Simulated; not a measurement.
# CH2AlN: geometry optimisation

The task: find the minimum of CH2AlN nearest to the start.

Program: an electronic-structure code. Level of theory: RKS r2SCAN0-D4/def2-TZVP. These are calculated values, not measurements.

### Step 1. The system as given

SMILES `N#[C][AlH2]`, 5 atoms, charge 0, spin multiplicity 1.

Atoms are counted from 1 here; the program's logs count them from 0.

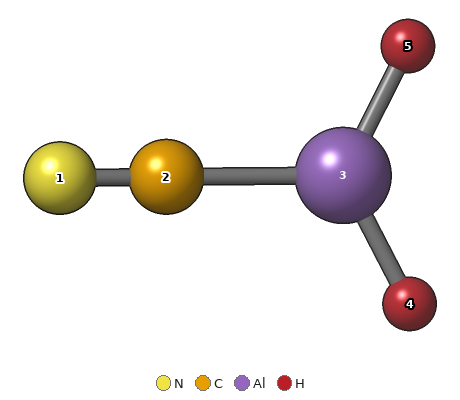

The starting geometry (nitrogen yellow, carbon amber, aluminium purple, hydrogen red); atoms are numbered from 1 in the order of the file.

As a file:

```
N     1.4012   -1.3660    1.4070
C     0.7156   -0.6992    0.7226
Al   -0.4106    0.3939   -0.4363
H    -1.6442   -0.3245   -1.1325
H    -0.0121    1.9221   -0.6021
```

### Step 2. Relaxation

The input, input.yaml:

```yaml
crystal:
  periodic: [false, false, false]
  atoms:
    - { symbol: "N", position_ang: [1.401228, -1.366013, 1.407021] }
    - { symbol: C, position_ang: [0.715606, -0.699213, 0.722584] }
    - { symbol: Al, position_ang: [-0.410582, 0.393918, -0.436341] }
    - { symbol: H, position_ang: [-1.644228, -0.324462, -1.132534] }
    - { symbol: H, position_ang: [-0.012124, 1.92207, -0.602131] }
basis:
  gaussian: { orbitals: def2-TZVP }
hamiltonian:
  xc: { name: r2SCAN0 }
  dispersion: d4
output:
  forces: true
relax:
  f_tol: 0.003
  max_steps: 120
```

Command:

```
$ dft run input.yaml --threads 1 --pin off --max-ram 2560MiB --backend cpu --events-out ev --progress --plain --runs-dir out
```

Standard output (excerpt; [...] marks lines left out):

```text
Warning: RAYON_NUM_THREADS=1 ignored (pool sized by the plan → 1); use --threads N
[...]
Functional definition: r2SCAN0
[...]
702 factors; their error is unknown
[...]
mean field -9153.93405862 eV, -336.4008718951 hartree, gradient 3.3e-5 eV, S^2 0.000000; 0 other end points of the search recorded, 0 dependent functions left out
[...]
reference -9153.93406803 eV, -336.4008722407 hartree; 14, 14 occupied and 97, 97 virtual orbitals, 702 factors
relax step   1: F+E_penalty+E_count = -9153.95254523 eV  Δ(F+E_penalty+E_count) = +0.000e0 eV  max|allowed force component| = 1.832e0 eV/Å  Δτ_max = 0.0000 Å  (25 SCF iters, accepted)
[...]
relax step   6: F+E_penalty+E_count = -9154.00669755 eV  Δ(F+E_penalty+E_count) = -2.374e-5 eV  max|allowed force component| = 8.190e-3 eV/Å  Δτ_max = 0.0033 Å  (31 SCF iters, accepted)
[...]
relax step   7: F+E_penalty+E_count = -9154.00670041 eV  Δ(F+E_penalty+E_count) = -2.865e-6 eV  max|allowed force component| = 2.587e-4 eV/Å  Δτ_max = 0.0008 Å  (23 SCF iters, accepted)
702 factors; their error is unknown
[...]
mean field -9153.98811601 eV, -336.4028584673 hartree, gradient 1.9e-5 eV, S^2 0.000000; 1 other end points of the search recorded, 0 dependent functions left out
[...]
reference -9153.98812539 eV, -336.4028588121 hartree; 14, 14 occupied and 97, 97 virtual orbitals, 702 factors
Total energy: -9154.00670980 eV, -336.4035417764 hartree
Atom 0 at     1.377758    -1.341516     1.389650 Å, force     0.000115    -0.000211     0.000259 eV/Å
Atom 1 at     0.712748    -0.696543     0.710130 Å, force    -0.000047     0.000162    -0.000258 eV/Å
Atom 2 at    -0.406182     0.388940    -0.433617 Å, force    -0.000056     0.000090    -0.000012 eV/Å
Atom 3 at    -1.623319    -0.319843    -1.116351 Å, force     0.000007    -0.000018     0.000014 eV/Å
Atom 4 at    -0.011106     1.895261    -0.591214 Å, force    -0.000019    -0.000023    -0.000004 eV/Å
Dipole moment:    -0.410356     0.398027    -0.419374 e Å
```

Wall time 32 s (1 thread of Arm Neoverse V1, shared host); peak memory 0.18 GiB.

The steps of the relaxation:

```
step  energy from step 1 (eV)  largest force component (eV/Å)
   1                   0.0000                          1.8325
   2                  -0.0536                          0.1660
   3                  -0.0541                          0.0286
   4                  -0.0541                          0.0069
   5                  -0.0541                          0.0085
   6                  -0.0542                          0.0082
   7                  -0.0542                          0.0003
```

Bond lengths before and after, largest changes first:

```
  bond  before (Å)  after (Å)  change (Å)
 N1–C2       1.176      1.149      -0.027
Al3–H4       1.588      1.565      -0.023
Al3–H5       1.588      1.565      -0.023
C2–Al3       1.951      1.934      -0.017
```

### Step 3. What came out

```
             quantity      value
        energy gained  0.0542 eV
root mean square move    0.025 Å
        dipole moment     3.41 D
```

Bond lengths: N1–C2 1.149 Å, C2–Al3 1.934 Å, Al3–H4 1.565 Å, Al3–H5 1.565 Å. Angles: N1–C2–Al3 180.0°, C2–Al3–H4 117.0°, C2–Al3–H5 117.0°, H4–Al3–H5 126.0°. No frequencies were computed here.
